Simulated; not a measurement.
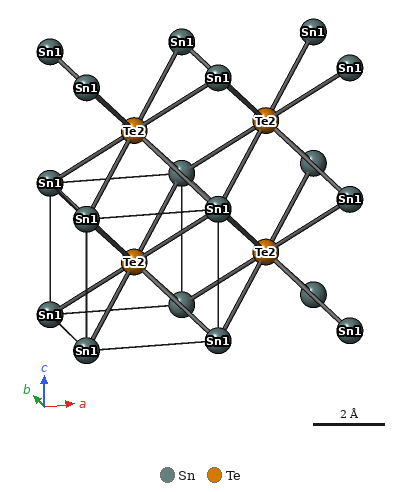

Fig. 1: The structure (ball-and-stick view of the cell of the calculation, repeated 2 × 1 × 2, seen slightly off an axis; atoms are numbered from 1 in the order of the input).

## Run report: SnTe, Wannier-function calculation

System: SnTe (2 atoms in the cell).
Method: maximally localised Wannier functions of PBE bands, plane waves, PAW, no spin polarisation.

The structure was built on a prototype by a generator. The geometry comes from this level: r2SCAN. It belongs to a series of runs on one base structure; here: anion p. Figures and captions count atoms from 1; the log counts them from 0 in places.

**Input file**
```yaml
crystal:
  lattice:
    - [3.8918236295, 0.0, 0.0]
    - [0.0, 3.8918236295, 0.0]
    - [0.0, 0.0, 3.8918236295]
  atoms:
    - { symbol: Sn, position: [0.0, 0.0, 0.0] }
    - { symbol: Te, position: [0.5, 0.5, 0.5] }
kpoints:
  mp_grid: { grid: [6, 6, 6] }
  band_path:
    path:
      - [[0.0, 0.0, 0.0], [4.203085007558e-53, 0.5, -2.061940330681e-36], [0.5, 0.5, -4.123880661361e-36], [0.0, 0.0, 0.0], [0.5, 0.5, 0.5], [4.203085007558e-53, 0.5, -2.061940330681e-36]]
      - [[0.5, 0.5, 0.5], [0.5, 0.5, -4.123880661361e-36]]
    npoints: 10
hamiltonian:
  xc: pbe
scf:
  occupations: { method: fermi_dirac, width: 0.02 }
  n_extra_bands: 6
output:
  forces: false
  stress: false
  eigenvalues: true
  wannier:
    kmesh: [4, 4, 4]
    projections: [{ species: Te, l: p, shell: 5 }]
    minimise: true
    write_hr: true
    conv_tol: 1.0e-08
    max_iter: 3000
```

**File wannier.win**
```
! dft wannier90 interface
! projections by site (counted from 0) and shell: 1 5P
! states of the run's bands (counted from 1): 13-15
! their least projectability: 0.3404
num_bands = 3
num_wann  = 3
num_iter  = 2000
conv_tol = 1e-8
conv_window = 5
guiding_centres = true
write_hr = true

begin unit_cell_cart
Ang
             3.8918236295                      0.0                      0.0
                      0.0             3.8918236295                      0.0
                      0.0                      0.0             3.8918236295
end unit_cell_cart

begin atoms_frac
Sn                       0.0                      0.0                      0.0
Te                       0.5                      0.5                      0.5
end atoms_frac

mp_grid = 4 4 4
```

Run on 4 threads of Intel Xeon @ 2.50GHz (Skylake/Cascade Lake), 189 GiB of memory available, shared host.

Launch command:
```bash
dft run input.yaml --threads 4 --pin off --max-ram 3686MiB --backend cpu --events-out ev --progress --plain --runs-dir out
```

**The program's output**
```
scf.n_extra_bands = 6 over 15 filled bands (N_el = 30.0): the run solves 21 bands
Engine: dft, x86_64-unknown-linux-gnu
Pseudopotentials: kind: paw
Pseudopotential: Sn, paw, valence charge 14, recommended cutoff 420 eV (normal), Sn.paw
Pseudopotential: Te, paw, valence charge 16, recommended cutoff 420 eV (normal), Te.paw
Functional definition: PBE
  parameter kappa = 0.804
  parameter beta = 0.06672455060314922
  exchange = pbe_x(kappa = kappa, mu = beta*pi^2/3)
  correlation = pbe_c(beta = beta)
Crystal: 2 atoms, lattice volume = 58.947 Å³
Basis set: ecut = 420 eV, 1189 PW (Γ)
Bands: 21, of which v1, the nominal top of the filled ones, is band 15 counted from 1 (14 counted from 0)
Symmetry: 48 space group operations
Space group: Pm-3m (ITA 221), of the structure as read, at distance tolerance 3.9e-5 Å
k-points: 20 of 216
Non-local potential: Sn, projectors of the file, l = 0: 2, l = 1: 2, l = 2: 2, l = 3: 2
Non-local potential: Te, projectors of the file, l = 0: 2, l = 1: 2, l = 2: 2, l = 3: 2
PAW form: soft (Blöchl's): semilocal exchange-correlation on the pseudo side does not see the compensation charge
PAW one-centre angular grid: Sn, 590 points (default); XC on 64 Gauss nodes
PAW one-centre angular grid: Te, 590 points (default); XC on 64 Gauss nodes
Initial density: superposition of atomic densities (neutral atoms: chi_scale 0, normalization atom), corrected by the library's trained network
Initial wavefunctions: pseudopotential atomic-orbital guess
Functional: x = pbe(κ = 0.804, μ = 0.2195149727645171), c = pbe(β = 0.06672455060314922)
SCF iter   1: F=—  HF=-13004.267230 eV  |F-HF|=—  |Δ(HF+E_count)|=         —  Δρ=9.20e-4  dr2=2.90e-4  ethr=1.77e-3  ⟨swp⟩=7.2  Hψ=2286  notcnv=0
preconditioner: auto → Resta (q_TF=auto, 2.438 Å⁻¹)  ε∞=2.4  [insulator: Δε(μ)=0.118 eV  Ē_g=18.609 eV  σ=0.020 eV  W_gap=0.60  n_scr=18 (ndim 8)  ℏωp=21.6 eV  f_vac=0.000  D(μ)=1.48/eV (n_scr^D=6)  ε∞_Penn≈2.4]
SCF iter   2: F=—  HF=-13004.265936 eV  |F-HF|=—  |Δ(HF+E_count)|=   1.29e-3  Δρ=5.53e-4  dr2=1.06e-4  ethr=9.67e-7  ⟨swp⟩=2.6  Hψ=966  notcnv=0  defer=13
SCF iter   3: F=—  HF=-13004.266012 eV  |F-HF|=—  |Δ(HF+E_count)|=   7.63e-5  Δρ=2.57e-4  dr2=2.15e-5  ethr=3.53e-7  ⟨swp⟩=2.5  Hψ=591  notcnv=0  defer=13
SCF iter   4: F=—  HF=-13004.266047 eV  |F-HF|=—  |Δ(HF+E_count)|=   3.53e-5  Δρ=4.40e-5  dr2=1.08e-6  ethr=7.16e-8  ⟨swp⟩=2.0  Hψ=507  notcnv=0  defer=13
SCF iter   5: F=—  HF=-13004.266047 eV  |F-HF|=—  |Δ(HF+E_count)|=   6.21e-8  Δρ=1.40e-5  dr2=1.13e-7  ethr=3.61e-9  ⟨swp⟩=2.0  Hψ=691  notcnv=0  defer=13
SCF iter   6: F=-13004.266047 eV  HF=-13004.266047 eV  |F-HF|=1.07e-8  |Δ(HF+E_count)|=   6.17e-8  Δρ=4.45e-6  dr2=1.33e-8  ethr=3.33e-10  ⟨swp⟩=6.2  Hψ=1451  notcnv=0
SCF 1 converged in 6 iterations: F = -13004.266047 eV  dr2 = 1.33e-8
  greatest PAW one-centre occupation: 0.998 electrons in one spin orbital (limit 2), on the Te atom at site 1 (counted from 0), in its partial waves of l = 2
NSCF: frozen V_eff on 62 k-points
NSCF: frozen V_eff on 13 k-points
WARN: eigensolver did not converge in 2 slots of this pass, the one above among them; of largest residual over every band (k=2): 1 band(s) unlocked (lowest unlocked band 20, counted from 0; max residual 4.50e-3 eV among the unlocked bands, 4.50e-3 eV over every band); of lowest unlocked band (k=0): band 20
the Wannier pass solved 13 of the 64 points of its mesh, and has the states at the others by symmetry: states obtained by the crystal's operations at points that were solved too leave a residual of 1.91e-13 eV (read by the count's bands and the next), within 4.17e-6 eV
SCF converged after 6 iterations
Free energy (F): -13004.266047 eV
Harris-Foulkes:  -13004.266047 eV  (|F-HF|=1.07e-8)
Internal energy: -13004.264295 eV  (E = F + TS)
E sigma→0 (E₀):  -13004.265171 eV
Entropy (-TS):   -0.001753 eV (-0.876 meV/atom)
Fermi energy:    10.059675 eV
--- Per-component energies (eV) ---
  E_band       = -328.080617
  E_kinetic    = 365.128708
  E_local      = -1952.886166  (includes V_loc(G=0)·N_el)
  E_nonlocal   = -343.338127
  E_hartree    = 1266.532204
  E_xc         = -507.384538
  E_vxc        = -200.476073  (∫ρ·V_xc dr)
  E_paw        = -8795.144991  (= ΣΔE_a)
  E_vpaw       = -729.565713  (= ΣTr[D̂ρ^β])
  E_aug_tail   = -0.000205  (compensation charges beyond the density's cutoff)
  E_ewald      = -3037.171181
  E_smearing   = -0.001753  (= −TS)
  E_closure    = -0.000000  (closes the sum)
  Σ components = -13004.266047   (vs F -13004.266047, Δ=0.00e0)
--- Band table (eV; the first three rows and the last of 20) ---
  k-point 0: bands = ["-26.4876", "-26.4876", "-26.4825", "-26.4825", "-26.4825", "-11.5643", "-11.5643", "-11.5248", "-11.5248", "-11.5248", "-2.2981", "4.7832", "8.3292", "8.3292", "8.3292", "13.6492", "13.6492", "15.4827", "15.4827", "15.4827", "21.1896"]
  k-point 1: bands = ["-26.4876", "-26.4862", "-26.4829", "-26.4829", "-26.4825", "-11.5639", "-11.5559", "-11.5276", "-11.5276", "-11.5247", "-2.0811", "4.0744", "8.3537", "8.5829", "8.5829", "13.8883", "13.9735", "14.7171", "14.7171", "15.4033", "19.8419"]
  k-point 2: bands = ["-26.4875", "-26.4835", "-26.4835", "-26.4834", "-26.4824", "-11.5633", "-11.5391", "-11.5332", "-11.5332", "-11.5243", "-1.5133", "2.6560", "8.9384", "9.2658", "9.2658", "11.9853", "13.1780", "13.1780", "14.5976", "17.6543", "18.6297"]
  k-point 19: bands = ["-26.4852", "-26.4852", "-26.4852", "-26.4789", "-26.4789", "-11.5477", "-11.5477", "-11.5477", "-11.5112", "-11.5112", "0.2514", "4.8257", "7.1864", "7.1864", "7.1864", "8.7391", "8.7391", "8.7391", "24.0782", "24.0782", "24.0782"]
Wannier search: line search 1 of at most 3000: gauge-dependent spread (as the search counts it) 0.6311638 Å², largest recent change 3.3e-16 Å² and fall left 1.2e-21 Å² against conv_tol 1.0e-8 Å², 0 stops escaped
```

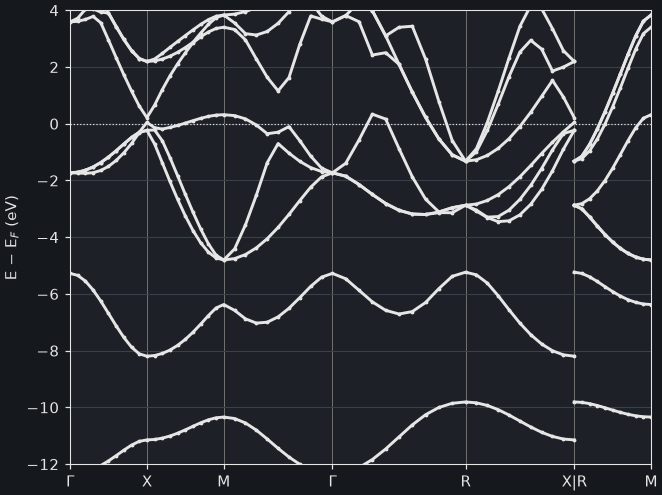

Fig. 2: Band structure along Γ–X–M–Γ–R–X|R–M, with energies from the Fermi level. Bands cross the Fermi level: a metal at this level of theory.

**Key numbers**

| quantity | value |
| --- | --- |
| outcome | converged |
| space group (tolerance 0.01 Å) | Pm-3m (221) |
| electrons treated | 30 |
| free energy | −13004.2660 eV |
| total spread of the Wannier functions | 15.776 Å² |
| Fermi energy | 10.060 eV |
| band gap | none (metallic) |
| wall time | 4.5 s (CPU time 8.1 s) |
| peak memory | 0.34 GiB |

**Notes**

The program warns: the eigensolver left some states unconverged.
